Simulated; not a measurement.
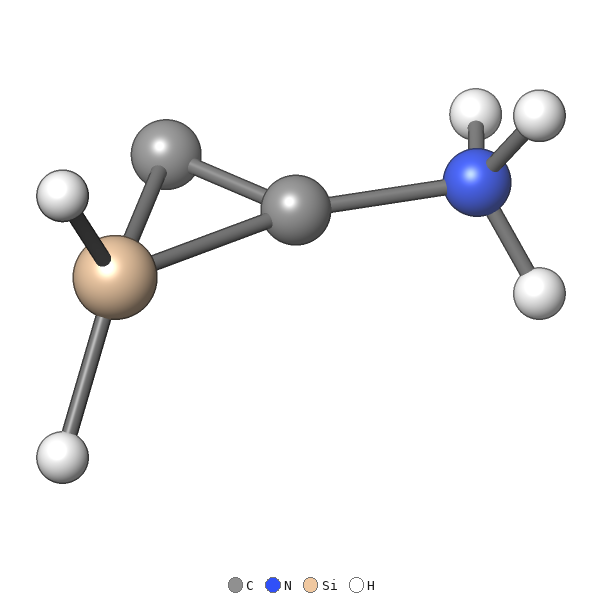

The picture shows a molecular structure as a ball-and-stick model. Every bond is drawn as one stick, whatever its order.

The geometry was computed by an optimisation with PBE0-D4/def2-TZVP. No frequency run is at hand to confirm it as a minimum.

Identify the structure.

Formula C2H5NSi. This geometry has Cs symmetry. Coordination, clear cases only: 1 C T-shaped; 1 N tetrahedral.

More results for the same structure follow; atom numbers are the same in all pictures, views and colours differ.

### Dipole moment

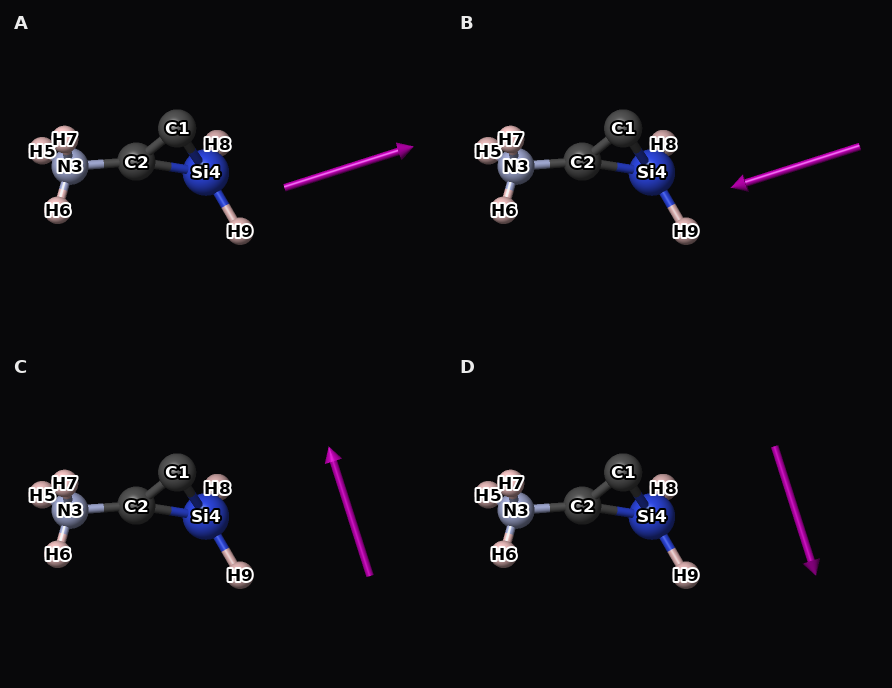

The same molecule four times, each with an arrow. No frequency run is at hand to confirm it as a minimum. Method: RKS PBE0-D4/def2-TZVP.

Question: Which arrow points along the dipole moment, from the negative to the positive end?

Answer: B. The dipole moment is 7.20 D; it points from the side of H8, H9 to the side of H5, H6 (the outermost atoms at the two ends).

### Electronic properties

No frequency run is at hand to confirm it as a minimum. Level of theory: RKS PBE0-D4/def2-TZVPP.

Predict the main results.

- HOMO energy (Kohn–Sham orbital): −4.95 eV
- LUMO energy (Kohn–Sham orbital): −0.58 eV
- HOMO–LUMO gap: 4.37 eV
- dispersion correction: −13.7 kJ/mol

### Charges

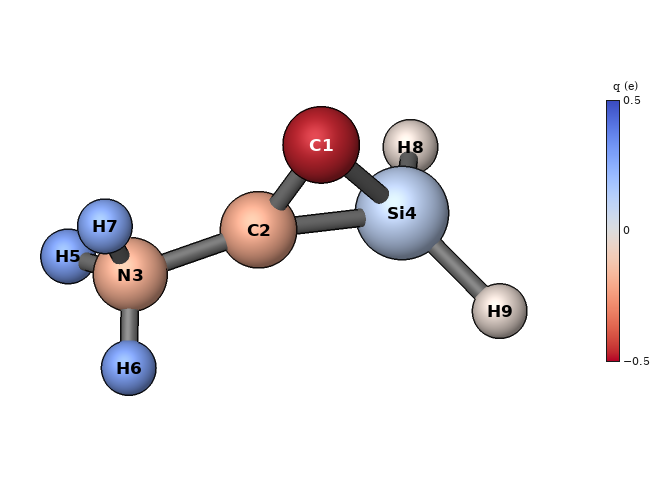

Atoms are coloured by their Mulliken charges. No frequency run is at hand to confirm it as a minimum. Level of theory: RKS PBE0-D4/def2-TZVP.

Give the Mulliken charges atom by atom.

```tsv
atom	value (e)
C1	−0.47
C2	−0.20
N3	−0.18
Si4	0.11
H5	0.28
H6	0.28
H7	0.26
H8	−0.04
H9	−0.04
```

Mulliken values depend strongly on the basis set and can even reverse the polarity of a bond.

Wall times with 9 atoms in the input: PBE0-D4/def2-TZVPP, 2.6 s; PBE0-D4/def2-TZVP, 25 s. They ran on 2 threads of Arm Neoverse V2. Launch command: `dft run in.yaml --threads 2 --pin off --events-out ev --progress --plain --max-ram 4352MiB`. The times give a sense of scale, and aren't a controlled comparison. The hosts were shared with other jobs. The program was a development build.
